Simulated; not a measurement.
## A convergence test on Te2Mo (2H monolayer): k mesh of the hybrid

Wanted: the cheapest k mesh of the hybrid that holds the HSE06 gap of Te2Mo (2H monolayer).

Program: the unnamed code. Level of theory: DFT, HSE06, plane waves, PAW. Results are calculated unless marked as measured.

## 1. The structure

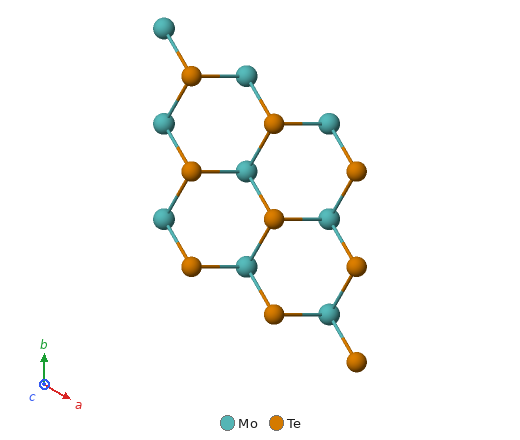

The cell as given, from above (molybdenum teal, tellurium orange). 3×3×1 cells are drawn.

The cell holds 3 atoms: 1 Mo and 2 Te. Its edges and angles: a = 3.555 Å, b = 3.555 Å, c = 31.534 Å, α = 90.0°, β = 90.0°, γ = 120.0°. Vacuum lies along c.

The structure was relaxed with PBE. The runs that relaxed it are not among those shown. Spin-orbit coupling is left out unless a step names it. The default PAW set here is soft_2. Its files were made with PBE. The Coulomb interaction is cut off across the vacuum.

## 2. k mesh of the hybrid: 3×3×1

input.yaml

```yaml
crystal:
  lattice:
    - [3.5550790444, 0.0, 0.0]
    - [-1.7775395222, 3.0787887649, 0.0]
    - [0.0, 0.0, 31.5341825584]
  atoms:
    - { symbol: Mo, position: [0.3333333333, 0.6666666667, 0.2854045759] }
    - { symbol: Te, position: [0.6666666667, 0.3333333333, 0.3427368186] }
    - { symbol: Te, position: [0.6666666667, 0.3333333333, 0.2280723333] }
  periodic: [true, true, false]
kpoints:
  mp_grid: { grid: [3, 3, 1] }
  band_path:
    path: [[0.0, 0.0, 0.0], [0.5, 0.0, 0.0], [0.3333333333, 0.3333333333, 0.0]]
    npoints: 1
hamiltonian:
  xc: hse06
scf:
  occupations: { method: fixed }
  n_extra_bands: 5
output:
  eigenvalues: true
```

Run with:

```sh
> dft run input.yaml --threads 2 --pin off --max-ram 92160MiB --backend cuda --events-out ev --progress --plain --runs-dir out --devices 1 --max-vram 13GiB  # rebuilt from the run's record
```

Numbers of over 12 decimals in the logs are rounded to 6 here.

The log of the run:

```text
scf.n_extra_bands = 5 over 23 filled bands (N_el = 46.0): the run solves 28 bands
exact exchange: scf.exx.singularity resolves to wigner_seitz, which cuts the screened interaction at the faces of the exchange supercell's Wigner-Seitz cell, so that each pair interacts once, at the shortest of its separations (the periodic images that this leaves out come, for a point-like exchange hole, to about 0.003 eV on a filled level). The cut falls within the interaction's reach, and what an exchange supercel [...]
GPUs: using 1 of 1 available (devices: 1).
Engine: dft, x86_64-unknown-linux-gnu
Pseudopotentials: kind: paw
Pseudopotential: Mo, paw, valence charge 14, recommended cutoff 420 eV (normal), Mo.paw
Pseudopotential: Te, paw, valence charge 16, recommended cutoff 420 eV (normal), Te.paw
Functional definition: HSE06
  parameter a = 0.25
  parameter omega = 0.11/bohr
  exchange = pbe_x - a*pbe_x_sr(omega) + a*exact_x_sr(omega)
  correlation = pbe_c
davidson cushion auto → on  (no smearing: the cushion is to keep the highest requested band from converging to the state above it; pin scf.eigensolver.cushion to override)
device memory: the entry about to start is reckoned to put 2.0 GiB on a device that reports 61.1 GiB free (of which the cap on the GPU budget leaves the run 13.0 GiB)
GPU FFT provider: cuFFT
GPU libraries: cuBLAS 13.8.2, cuFFT 12.4.0, cuSOLVER 12.3.4
Crystal: 3 atoms, lattice volume = 345.152 Å³
Basis set: ecut = 420 eV, 6639 PW (Γ)
Bands: 28, of which v1, the nominal top of the filled ones, is band 23 counted from 1 (22 counted from 0)
Symmetry: 12 space group operations
Space group: P-6m2 (ITA 187), of the structure as read, at distance tolerance 7.0e-5 Å
k-points: 3 of 9 (time reversal used)
Non-local potential: Mo, projectors of the file, l = 0: 3, l = 1: 2, l = 2: 2, l = 3: 1
Non-local potential: Te, projectors of the file, l = 0: 2, l = 1: 2, l = 2: 2, l = 3: 2
PAW form: soft (Blöchl's): semilocal exchange-correlation on the pseudo side does not see the compensation charge
PAW frozen core: Mo, regenerated for the run's functional, and the local potential with it (the file was generated under x = pbe(κ = 0.804, μ = 0.219515), c = pbe(β = 0.066725))
PAW frozen core: Te, regenerated for the run's functional, and the local potential with it (the file was generated under x = pbe(κ = 0.804, μ = 0.219515), c = pbe(β = 0.066725))
PAW one-centre angular grid: Mo, 590 points (default); XC on 64 Gauss nodes
PAW one-centre angular grid: Te, 590 points (default); XC on 64 Gauss nodes
Initial density: superposition of atomic densities (neutral atoms: chi_scale 0, normalization atom), corrected by the library's trained network
Initial wavefunctions: pseudopotential atomic-orbital guess
GPU buffer pool allocated for 124416 grid points (all kernels)
GPU transforms: local potential and band sums: pruned to the plane-wave sphere, on 24×24×216
Functional: x = pbe(κ = 0.804, μ = 0.219515), c = pbe(β = 0.066725), warm-up for x = pbe(κ = 0.804, μ = 0.219515) + 0.25 (exact − pbe) at short range (hse, ω = 0.207870 Å⁻¹), c = pbe(β = 0.066725); HSE06 as pw.x's `hse` composes it (authors' and Libxc's form: `xc: wpbeh`)
SCF iter   1: F=—  HF=-18916.853848 eV  |F-HF|=—  |Δ(HF+E_count)|=         —  Δρ=4.96e-3  dr2=1.27e-1  ethr=1.77e-3  ⟨swp⟩=12.3  Hψ=370  notcnv=0
preconditioner: auto → none  [insulator: Δε(μ)=1.094 eV  Ē_g=7.312 eV  n_scr=18 (ndim 8)  ℏωp=8.5 eV  f_vac=0.755]
SCF iter   2: F=—  HF=-18916.971857 eV  |F-HF|=—  |Δ(HF+E_count)|=   1.18e-1  Δρ=9.24e-3  dr2=1.19e0  ethr=2.76e-4  ⟨swp⟩=5.0  Hψ=250  notcnv=0  defer=1  recentre
SCF iter   3: F=—  HF=-18916.846949 eV  |F-HF|=—  |Δ(HF+E_count)|=   1.25e-1  Δρ=2.86e-3  dr2=3.20e-2  ethr=2.76e-4  ⟨swp⟩=3.7  Hψ=229  notcnv=0
iter 4 solved again at ethr=1.62e-6 eV; its pass at ethr=6.95e-5 eV (dr2=7.43e-4 eV) is discarded
[...]
preconditioner: auto → none  [insulator: Δε(μ)=1.611 eV  Ē_g=8.477 eV  n_scr=18 (ndim 8)  ℏωp=8.5 eV  f_vac=0.752]
SCF iter   2: F=—  HF=-18927.653161 eV  |F-HF|=—  |Δ(HF+E_count)|=   2.77e-2  Δρ=9.71e-4  dr2=9.21e-3  ethr=1.43e-6  ⟨swp⟩=5.0  Hψ=344  notcnv=0
SCF iter   3: F=—  HF=-18927.658956 eV  |F-HF|=—  |Δ(HF+E_count)|=   5.79e-3  Δρ=8.48e-4  dr2=3.48e-3  ethr=1.43e-6  ⟨swp⟩=5.0  Hψ=308  notcnv=0  defer=1
SCF iter   4: F=—  HF=-18927.658314 eV  |F-HF|=—  |Δ(HF+E_count)|=   6.42e-4  Δρ=2.22e-4  dr2=1.78e-4  ethr=1.43e-6  ⟨swp⟩=3.3  Hψ=230  notcnv=0
SCF iter   5: F=—  HF=-18927.658685 eV  |F-HF|=—  |Δ(HF+E_count)|=   3.70e-4  Δρ=1.72e-4  dr2=4.83e-4  ethr=2.05e-7  ⟨swp⟩=5.0  Hψ=252  notcnv=0  defer=1
SCF iter   6: F=—  HF=-18927.658623 eV  |F-HF|=—  |Δ(HF+E_count)|=   6.14e-5  Δρ=3.87e-5  dr2=1.91e-5  ethr=2.05e-7  ⟨swp⟩=3.7  Hψ=223  notcnv=0
SCF iter   7: F=-18927.658621 eV  HF=-18927.658621 eV  |F-HF|=1.36e-7  |Δ(HF+E_count)|=   2.06e-6  Δρ=4.32e-6  dr2=1.03e-6  ethr=3.96e-8  ⟨swp⟩=3.7  Hψ=204  notcnv=0
SCF 2 stopped early in 7 iterations: F = -18927.658621 eV  dr2 = 1.03e-6
hybrid outer 1: dexx = +8.247e-3 eV, tail = 1.08e-4 eV
GPU FFT provider: cuFFT
GPU libraries: cuBLAS 13.8.2, cuFFT 12.4.0, cuSOLVER 12.3.4
GPU buffer pool allocated for 124416 grid points (all kernels)
GPU transforms: local potential and band sums: pruned to the plane-wave sphere, on 24×24×216
Exchange kernel: α = 0.2500, screened, ω = 0.2079 Å⁻¹, Wigner–Seitz truncation, v(0) = 952.0826 eV·Å³, q-mesh 3×3×1, nearest image of the exchange supercell L = 10.67 Å, pair-density grid 24×24×216, without the augmentation charges, whose exchange is taken in its separable form by FFT convolution over the k-point mesh (the finest that the files' search goes to), smooth part of the exact exchange by density-matrix convolution in up to 2.40 GiB of GPU memory as planned if the GPU has room (build and FFT work areas not counted)
Frozen-core exchange: fock
SCF iter   1: F=—  HF=-18927.658701 eV  |F-HF|=—  |Δ(HF+E_count)|=         —  Δρ=3.34e-5  dr2=1.21e-5  ethr=1.18e-6  ⟨swp⟩=3.0  Hψ=189  notcnv=0
preconditioner: auto → none  [insulator: Δε(μ)=1.601 eV  Ē_g=8.425 eV  n_scr=18 (ndim 8)  ℏωp=8.5 eV  f_vac=0.753]
SCF iter   2: F=—  HF=-18927.658701 eV  |F-HF|=—  |Δ(HF+E_count)|=   7.41e-7  Δρ=1.45e-5  dr2=1.91e-6  ethr=2.09e-8  ⟨swp⟩=3.7  Hψ=214  notcnv=0  defer=1
iter 3 solved again at ethr=2.09e-11 eV; its pass at ethr=3.94e-9 eV (dr2=9.61e-9 eV) is discarded
SCF iter   3: F=-18927.658700 eV  HF=-18927.658700 eV  |F-HF|=5.19e-9  |Δ(HF+E_count)|=   2.05e-7  Δρ=2.19e-6  dr2=9.01e-8  ethr=2.09e-11  ⟨swp⟩=5.7  Hψ=528  notcnv=0  defer=1
SCF 3 converged in 3 iterations: F = -18927.658700 eV  dr2 = 9.01e-8
hybrid outer 2: dexx = +4.999e-7 eV, tail = 1.99e-7 eV, Δε = 1.62e-3 eV (about 1.67e-4 eV left of the loop's levels)
device memory: the entry about to start is reckoned to put 1.1 GiB on a device that reports 57.8 GiB free (of which the cap on the GPU budget leaves the run 13.0 GiB)
NSCF: frozen V_eff on 3 k-points
hybrid SCF converged: 2 outer / 10 inner (+5 warm-up), last move |dexx| = 5.00e-7 eV, tail = 1.99e-7 eV
Stability not checked: this state was not tested for a lower state beside it, because the functional holds exact exchange (a hybrid, or Hartree-Fock), whose exchange loop this test does not read (fock_operator; see scf.lower_state_search)
Free energy (F): -18927.658701 eV
Frozen-core exchange: fock
Harris-Foulkes:  -18927.658701 eV  (|F-HF|=5.19e-9)
Internal energy: -18927.658701 eV  (E = F + TS)
E sigma→0 (E₀):  -18927.658701 eV
Fermi energy:    -5.090629 eV
--- Per-component energies (eV) ---
  E_band       = -1457.696909
  E_kinetic    = 800.655389
  E_local      = -109082.579998  (includes V_loc(G=0)·N_el)
  E_nonlocal   = -480.847277
  E_hartree    = 54370.519654
  E_xc         = -347.157615
  E_vxc        = -349.261393  (∫ρ·V_xc dr)
  E_exx        = -132.161224  (= α·E_x^exact, valence–valence)
  E_paw        = -12489.743511  (= ΣΔE_a)
  E_vpaw       = -822.390105  (= ΣTr[D̂ρ^β])
  E_aug_tail   = -0.000330  (compensation charges beyond the density's cutoff)
  E_ewald      = 48434.456874
  E_core_change = -0.800663  (= ΣΔE_core)
  E_smearing   = -0.000000  (= −TS)
  E_closure    = 0.000000  (closes the sum)
  Σ components = -18927.658701   (vs F -18927.658701, Δ=-7.28e-12)
--- Band table (eV) ---
  k-point 0: bands = [... 19 lower, -7.0410, -6.1652, -6.1652, -5.6020, -1.5550, -1.5550, -1.2195, -1.2195, ... 1 higher]
  k-point 1: bands = [... 19 lower, -7.4416, -6.8853, -6.1715, -5.9853, -3.1272, -2.9037, -1.9201, -0.9122, ... 1 higher]
  k-point 2: bands = [... 19 lower, -8.5067, -8.4920, -7.2066, -5.0906, -3.4895, -2.7457, -1.9761, -0.3559, ... 1 higher]
  the weakly bound empty levels are not read free of the cell's end (exact_exchange)
```

It took 15 s on 1 × NVIDIA H100 80GB HBM3 (shared by 6 runs) with 2 threads of AMD EPYC 7R13 (Zen 3), shared host; peak memory 1.4 GiB.

The column dr2 measures how far the density is from self-consistency, as an energy; F and HF (Harris–Foulkes) agree once it is small.

Numbers from this step:

- gap: 1.601 eV
- valence top at: K
- conduction bottom at: K
- least direct gap: 1.601 eV
- exact-exchange fraction: 0.25

The gap is direct, at (0.333, 0.333, 0.000).

## 3. k mesh of the hybrid: 6×6×1

Changes to input.yaml since step 2:

```diff
@@ -11,3 +11,3 @@
 kpoints:
-  mp_grid: { grid: [3, 3, 1] }
+  mp_grid: { grid: [6, 6, 1] }
   band_path:
```

The log of the run:

```text
[...]
GPUs: using 1 of 1 available (devices: 1).
[...]
GPU FFT provider: cuFFT
GPU libraries: cuBLAS 13.8.2, cuFFT 12.4.0, cuSOLVER 12.3.4
Crystal: 3 atoms, lattice volume = 345.152 Å³
Basis set: ecut = 420 eV, 6639 PW (Γ)
Bands: 28, of which v1, the nominal top of the filled ones, is band 23 counted from 1 (22 counted from 0)
[... 1 set-up line as in the run before ...]
[...]
k-points: 7 of 36 (time reversal used)
[...]
k-point 0: bands = [... 19 lower, -7.1576, -6.2180, -6.2180, -5.7297, -1.5746, -1.5746, -1.2589, -1.2589, ... 1 higher]
  k-point 1: bands = [... 19 lower, -6.8116, -6.7128, -6.1976, -5.8454, -2.7272, -2.4931, -2.0072, -1.2665, ... 1 higher]
  k-point 2: bands = [... 19 lower, -7.4891, -6.8941, -6.2968, -6.0471, -3.2409, -3.0062, -1.9808, -0.9445, ... 1 higher]
  k-point 6: bands = [... 19 lower, -8.5458, -8.4983, -7.2383, -5.1957, -3.7023, -2.8045, -2.0882, -0.4197, ... 1 higher]
  the weakly bound empty levels are not read free of the cell's end (exact_exchange)
[key lines of the parts left out:]
Free energy (F): -18927.540403 eV
Fermi energy:    -5.195741 eV
```

It took 29 s on 1 × NVIDIA H100 80GB HBM3 (shared by 6 runs) with 2 threads; peak memory 1.7 GiB; 26 s of CPU time.

This step gave:

```
gap                  : 1.493 eV
valence top at       : K
conduction bottom at : K
least direct gap     : 1.493 eV
```

The gap is 1.493 eV, −0.108 eV from the run before at this level.

## 4. The series

Differences are against the last row; a negative gap means that bands overlap, and a run with a band path holds that path's time. Times are wall times on 1 × NVIDIA H100 80GB HBM3 (shared by 6 runs) with 2 threads of AMD EPYC 7R13 (Zen 3), shared host, good to a factor of about two.

```
k mesh of the hybrid  gap (eV)  direct gap (eV)  gap error (eV)  energy error (meV/atom)  irreducible k  time
               3×3×1     1.601            1.601          +0.108                    −39.4              3  15 s
               6×6×1     1.493            1.493          +0.000                     +0.0              7  29 s
```

## 5. Results

| Item | Value |
| --- | --- |
| 3×3×1 | 1.601 eV |
| 6×6×1 | 1.493 eV |

What this shows: The gap holds to 0.02 eV from 6×6×1 on, the last run itself, so the series does not show convergence. At 3×3×1 the gap is off by +0.108 eV and the energy by −39 meV/atom. The gap is read over the mesh and added points near the edges, so meshes differ mainly through the density and, for a hybrid, the exchange operator.

[Paths, hosts, dates, memory and timing lines, banners, echoed tables and standing remarks are left out of the program output.]

[Logs are printed without paths, hosts, clocks, repeated set-up lines and the standing remarks that a program may print on its own settings, such as how far it seeks lower states.]

[Runs of the session that timed out or met a known fault of the program may be left out.]

[Cells called generated may have been cut or substituted from an entry of the Crystallography Open Database or the Materials Project.]

[Hosts, paths, dates, database ids (printed as entryN), source tags and the programs' standing remarks are cut or masked in the printed files.]
